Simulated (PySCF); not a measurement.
# C3H7Ga: spin–spin coupling calculation

The run: spin–spin coupling calculation of C3H7Ga, SMILES C=[C](C)[GaH2]. Method and program: OLYP/cc-pVDZ indirect spin-spin coupling, non-relativistic, IEF-PCM chloroform (PySCF 2.14.0).

The geometry comes from this level: GFN2-xTB. It belongs to a series of runs on one base structure; here: solvent chloroform; OLYP/cc-pVDZ; grid level 1. Figures and captions count atoms from 1; the log counts them from 0 in places.

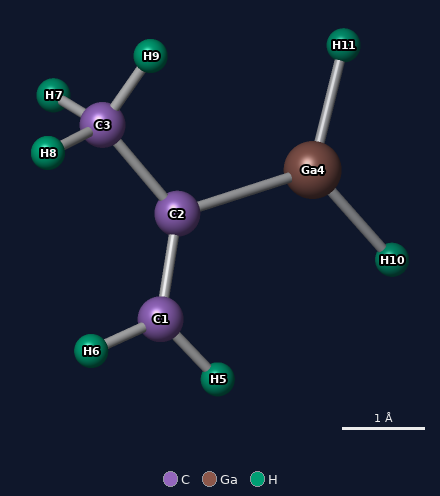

Figure 1. The structure (ball-and-stick view, seen at a tilt; atoms are numbered from 1 in the order of the input). Sticks mark near contacts.

### Input
```
{"job": {"kind": "j", "xc": "OLYP", "basis": "cc-pVDZ", "solvent": "chloroform", "grid": 1}, "charge": 0, "multiplicity": 1}
C     -0.250862     1.532118     0.131329
C     -0.105796     0.215283     0.035529
C     -1.230607    -0.766321     0.191751
Ga     1.734567    -0.505497    -0.366094
H      0.608588     2.186327     0.016547
H     -1.197428     2.018760     0.330289
H     -1.171294    -1.233042     1.178096
H     -2.206861    -0.294255     0.086117
H     -1.132032    -1.562811    -0.552231
H      2.977848     0.470256    -0.474634
H      1.979303    -2.058146    -0.602662
```

The first line tells a small driver script what to run in PySCF; the rest is the geometry in Å.

Run as:
```bash
OMP_NUM_THREADS=1 python <driver script> task.json out
```

### The program's output
```
final grid: 40264 points
cycle   1  E = -2043.7227771992  dE = -3.559e-01  |g| = 4.987e-01  |ddm| = 6.541e+00
cycle   2  E = -2043.5671938782  dE =  1.556e-01  |g| = 8.458e-01  |ddm| = 3.019e+00
cycle   3  E = -2043.7963232727  dE = -2.291e-01  |g| = 9.568e-02  |ddm| = 2.021e+00
cycle   4  E = -2043.7990210215  dE = -2.698e-03  |g| = 3.866e-02  |ddm| = 2.587e-01
cycle   5  E = -2043.7993738609  dE = -3.528e-04  |g| = 1.202e-02  |ddm| = 8.899e-02
cycle   6  E = -2043.7993975719  dE = -2.371e-05  |g| = 7.842e-03  |ddm| = 2.691e-02
cycle   7  E = -2043.7994145848  dE = -1.701e-05  |g| = 8.843e-04  |ddm| = 1.235e-02
cycle   8  E = -2043.7994148304  dE = -2.456e-07  |g| = 1.985e-04  |ddm| = 3.946e-03
cycle   9  E = -2043.7994148423  dE = -1.190e-08  |g| = 3.090e-05  |ddm| = 8.444e-04
cycle  10  E = -2043.7994148425  dE = -2.537e-10  |g| = 4.617e-06  |ddm| = 7.290e-05
converged SCF energy = -2043.7994148425

Indirect spin-spin couplings (Hz)
  i      j    bonds     total        FC       PSO       DSO        SD
  0 C    1 C    1     69.397    77.513    -8.346     0.231         -
  0 C    2 C    2     -2.684    -2.296    -0.354    -0.034         -
  0 C    4 H    1    154.700   153.794     0.125     0.781         -
  0 C    5 H    1    145.465   144.757    -0.014     0.721         -
  0 C    6 H    3      5.721     5.908     0.094    -0.280         -
  0 C    7 H    3      6.345     6.609    -0.285     0.022         -
  0 C    8 H    3      7.332     7.536     0.213    -0.417         -
  0 C    9 H    3     -1.037    -0.902    -0.008    -0.128         -
  0 C   10 H    3      3.596     4.186     0.166    -0.756         -
  1 C    2 C    1     44.894    45.867    -1.231     0.257         -
  1 C    4 H    2      0.695     2.198    -1.274    -0.230         -
  1 C    5 H    2     -2.069    -0.347    -1.362    -0.360         -
  1 C    6 H    2     -5.399    -5.573     0.102     0.073         -
  1 C    7 H    2     -2.771    -2.708    -0.022    -0.042         -
  1 C    8 H    2     -4.770    -4.753    -0.110     0.093         -
  1 C    9 H    2     14.433    15.319    -0.173    -0.713         -
  1 C   10 H    2     15.623    16.482    -0.157    -0.701         -
  2 C    4 H    3      9.889    10.112     0.241    -0.465         -
  2 C    5 H    3      6.632     6.712    -0.064    -0.017         -
  2 C    6 H    1    129.352   127.726     0.882     0.744         -
  2 C    7 H    1    129.419   127.906     0.793     0.720         -
  2 C    8 H    1    132.145   130.518     0.863     0.765         -
  2 C    9 H    3      3.313     3.880     0.119    -0.686         -
  2 C   10 H    3     -0.741    -0.685     0.028    -0.084         -
  4 H    5 H    2      0.759     1.202     2.622    -3.065         -
  4 H    6 H    4     -3.423    -2.945     1.104    -1.581         -
  4 H    7 H    4     -1.155    -0.661     1.085    -1.579         -
  4 H    8 H    4     -1.539    -0.969     1.165    -1.734         -
  4 H    9 H    4      1.373     0.534    -0.523     1.362         -
  5 H    6 H    4     -2.718    -2.591     0.636    -0.763         -
  5 H    7 H    4      0.223    -0.263    -0.764     1.250         -
  5 H    8 H    4     -1.709    -1.363     1.061    -1.406         -
  5 H    9 H    4     -0.349     0.320     0.695    -1.364         -
  5 H   10 H    4      4.271     5.712     0.683    -2.125         -
  6 H    7 H    2    -11.110   -10.869     2.219    -2.460         -
  6 H    8 H    2    -13.380   -13.384     2.179    -2.175         -
  6 H    9 H    4     -1.702     0.142     0.434    -2.278         -
  6 H   10 H    4      0.395     0.433     0.075    -0.113         -
  7 H    8 H    2     -9.135    -8.927     2.226    -2.433         -
  7 H    9 H    4      2.614     3.972     0.653    -2.011         -
  7 H   10 H    4     -0.488     0.136     0.712    -1.336         -
  8 H    9 H    4     -1.127     1.268     0.378    -2.773         -
  8 H   10 H    4      1.054     0.442    -0.419     1.031         -
  9 H   10 H    2     28.562    33.147     0.416    -5.001         -
```

### Summary

| quantity | value |
| --- | --- |
| outcome | converged |
| total energy | −2043.799415 hartree |
| HOMO | −6.10 eV |
| LUMO | −1.91 eV |
| dipole moment | 1.02 D |
| hardware | 1 CPU thread, shared host |
| wall time | 3.8 s |
| peak memory | 0.48 GiB |

### Notes

Settings chosen away from the usual ones: solvent chloroform; OLYP/cc-pVDZ; grid level 1. Spin–orbit coupling is left out, which matters for the heavy atoms.

Hardware: one thread of Arm Neoverse V2. The machine was shared with other jobs.
